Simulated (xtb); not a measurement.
**C3H9B (BH2(nPr)): GFN1-xTB**

Aim: the vertical singlet–triplet gap of C3H9B (BH2(nPr)) at GFN1-xTB, from 2 runs. 

The calculation is run with xtb 6.7.1.

4 further runs of the same task are left out: 4 set aside as unsound or not needed.

## (1) The system as given

C3H9B has 13 atoms, charge 0, and is taken as a singlet. As SMILES, `[H]B([H])CCC`. The coordinates come from a GFN2-xTB relaxation. This is one conformer, not always the lowest.

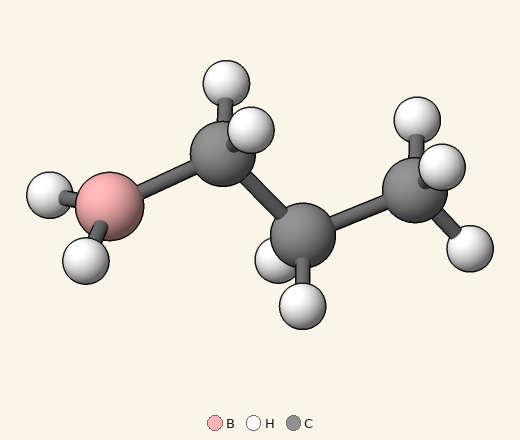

Viewed from a chosen angle; boron pink, hydrogen white, carbon grey.

## (2) Energy and forces at GFN1-xTB

mol.coord reads:

```
$coord
      1.911080029834      3.211608446063      1.415631634480  b
      4.120283253089      3.249478557600      1.454087561116  h
      0.800280116518      5.109479290286      1.187825150156  h
      0.436148789564      0.633114943533      1.526029434680  c
     -0.167391940119     -0.219869634600     -1.196536787591  c
     -1.617945713382     -2.707505105058     -1.232271508607  c
     -1.360319350812      0.795045575153      2.529133856154  h
      1.509664406441     -0.878647058906      2.430263385314  h
      1.594229650518     -0.438303077346     -2.249529978755  h
     -1.281876819379      1.238791063737     -2.139340048428  h
     -3.405588832756     -2.516472691119     -0.234741779201  h
     -2.012350452853     -3.282510970259     -3.166897525954  h
     -0.526232033925     -4.194209339084     -0.323672290626  h
$end
```

Command:

```console
$ xtb mol.coord --gfn1 --grad --json --parallel 1 | tee mol.out
```

Output:

```text
* xtb version 6.7.1
[...]
[WARNING] Please study the warnings concerning your input carefully
-1- prog_main_parseArguments: The use of '--gfn1' is discouraged, please use '--gfn 1' next time
########################################################################
[...]
          :  # basis functions                  34          :
[...]
          :  # electrons                        24          :
[...]
          :  Hamiltonian                  GFN1-xTB          :
[...]
          :  net charge                          0          :
          :  unpaired electrons                  0          :
[...]
   *** convergence criteria satisfied after 9 iterations ***
[...]
         ::                     SUMMARY                     ::
         :::::::::::::::::::::::::::::::::::::::::::::::::::::
         :: total energy             -12.566680691326 Eh    ::
         :: gradient norm              0.018904499244 Eh/a0 ::
         :: HOMO-LUMO gap              4.646224990560 eV    ::
         ::.................................................::
         :: SCC energy               -12.745764779149 Eh    ::
         :: -> electrostatic           0.001991959218 Eh    ::
         :: repulsion energy           0.182669366586 Eh    ::
         :: dispersion energy         -0.003585278763 Eh    ::
         :: halogen bond corr.         0.000000000000 Eh    ::
         :: add. restraining           0.000000000000 Eh    ::
         :: total charge               0.000000000000 e     ::
         :::::::::::::::::::::::::::::::::::::::::::::::::::::
[...]
        12        2.0000           -0.4501694             -12.2497 (HOMO)
        13                         -0.2794238              -7.6035 (LUMO)
[...]
     #   Z sym  total        # sym  WBO       # sym  WBO       # sym  WBO
 ---------------------------------------------------------------------------
     1   5      3.089 --     4      1.051     2      0.972     3      0.972
     2   1      0.999 --     1      0.972
     3   1      0.998 --     1      0.972
     4   6      3.983 --     1      1.051     8      0.974     7      0.968
                             5      0.964
     5   6      3.996 --     6      1.015     9      0.982    10      0.982
                             4      0.964
     6   6      3.997 --     5      1.015    11      0.988    13      0.988
                            12      0.985
     7   1      1.007 --     4      0.968
     8   1      1.008 --     4      0.974
     9   1      1.006 --     5      0.982
    10   1      1.006 --     5      0.982
[...]
          | TOTAL ENERGY              -12.566680691326 Eh   |
          | GRADIENT NORM               0.018904499244 Eh/α |
          | HOMO-LUMO GAP               4.646224990560 eV   |
           -------------------------------------------------
[...]
```

Standard error:

```text
normal termination of xtb
```

It took 0.026 s on 1 thread of Arm Neoverse V1, shared host.

## (3) The triplet: a single-point energy at GFN1-xTB

geo.gen reads:

```
13 C
 B H C
   1  1      1.01130000      1.69951000      0.74912000
   2  2      2.18036000      1.71955000      0.76947000
   3  2      0.42349000      2.70382000      0.62857000
   4  3      0.23080000      0.33503000      0.80754000
   5  3     -0.08858000     -0.11635000     -0.63318000
   6  3     -0.85618000     -1.43275000     -0.65209000
   7  2     -0.71985000      0.42072000      1.33836000
   8  2      0.79888000     -0.46496000      1.28604000
   9  2      0.84363000     -0.23194000     -1.19040000
  10  2     -0.67834000      0.65554000     -1.13209000
  11  2     -1.80216000     -1.33166000     -0.12422000
  12  2     -1.06489000     -1.73703000     -1.67585000
  13  2     -0.27847000     -2.21948000     -0.17128000
```

Command:

```console
$ xtb geo.gen --pop -u 2 --gfn 1 > geo.out
```

Output:

```text
* xtb version 6.7.1
[...]
          :  # basis functions                  34          :
[...]
          :  # electrons                        24          :
[...]
          :  Hamiltonian                  GFN1-xTB          :
[...]
          :  net charge                          0          :
          :  unpaired electrons                  2          :
[...]
   *** convergence criteria satisfied after 15 iterations ***
[...]
         ::                     SUMMARY                     ::
         :::::::::::::::::::::::::::::::::::::::::::::::::::::
         :: total energy             -12.386057232506 Eh    ::
         :: gradient norm              0.030571047317 Eh/a0 ::
         :: HOMO-LUMO gap              3.402977798852 eV    ::
         ::.................................................::
         :: SCC energy               -12.565141320333 Eh    ::
         :: -> electrostatic           0.001727651257 Eh    ::
         :: repulsion energy           0.182669366590 Eh    ::
         :: dispersion energy         -0.003585278763 Eh    ::
         :: halogen bond corr.         0.000000000000 Eh    ::
         :: add. restraining           0.000000000000 Eh    ::
         :: total charge               0.000000000000 e     ::
         :::::::::::::::::::::::::::::::::::::::::::::::::::::
[...]
        13        1.0000           -0.2538883              -6.9087 (HOMO)
        14                         -0.1288312              -3.5057 (LUMO)
[...]
     #   Z sym  total        # sym  WBO       # sym  WBO       # sym  WBO
 ---------------------------------------------------------------------------
     1   5      2.530 --     4      0.886     3      0.746     2      0.736
     2   1      0.807 --     1      0.736
     3   1      0.808 --     1      0.746
     4   6      3.772 --     5      0.973     8      0.933     7      0.932
                             1      0.886
     5   6      3.964 --     6      0.983    10      0.976     9      0.975
                             4      0.973
     6   6      3.962 --    11      0.988    13      0.988     5      0.983
                            12      0.978
     7   1      0.989 --     4      0.932
     8   1      0.983 --     4      0.933
     9   1      1.022 --     5      0.975
    10   1      1.020 --     5      0.976
[...]
          | TOTAL ENERGY              -12.386057232506 Eh   |
          | GRADIENT NORM               0.030571047317 Eh/α |
          | HOMO-LUMO GAP               3.402977798852 eV   |
           -------------------------------------------------
[...]
```

Standard error:

```text
normal termination of xtb
```

It took 0.03 s on 1 thread of Arm Neoverse V1, shared host.

## (4) Results

At GFN1-xTB:

| quantity | value |
| --- | --- |
| singlet: total energy | -12.56668 Eh |
| singlet: dipole moment | 0.78 D |
| singlet: HOMO energy | -12.25 eV |
| singlet: LUMO energy | -7.60 eV |
| singlet: HOMO–LUMO gap | 4.65 eV |
| singlet: dispersion energy | -9.41 kJ/mol |
| singlet: largest force on an atom | 0.716 eV/Å |
| triplet: total energy | -12.38606 Eh |
| triplet: dipole moment | 1.20 D |
| triplet: HOMO energy (partly filled) | -6.91 eV |
| triplet: LUMO energy | -3.51 eV |
| triplet: dispersion energy | -9.41 kJ/mol |
| vertical energy of the triplet above the singlet | 4.915 eV |

What this shows: The method runs without spin polarisation, so open shells lack the exchange term that lowers high spin: such gaps come out too high and can have the wrong sign. The largest force (singlet) is 0.72 eV/Å: the shape isn't a stationary point for this species at this level. At this shape the triplet lies 4.92 eV (474 kJ/mol) above the singlet. Mulliken charges (singlet) run from -0.14 on C4 to +0.22 on B1.
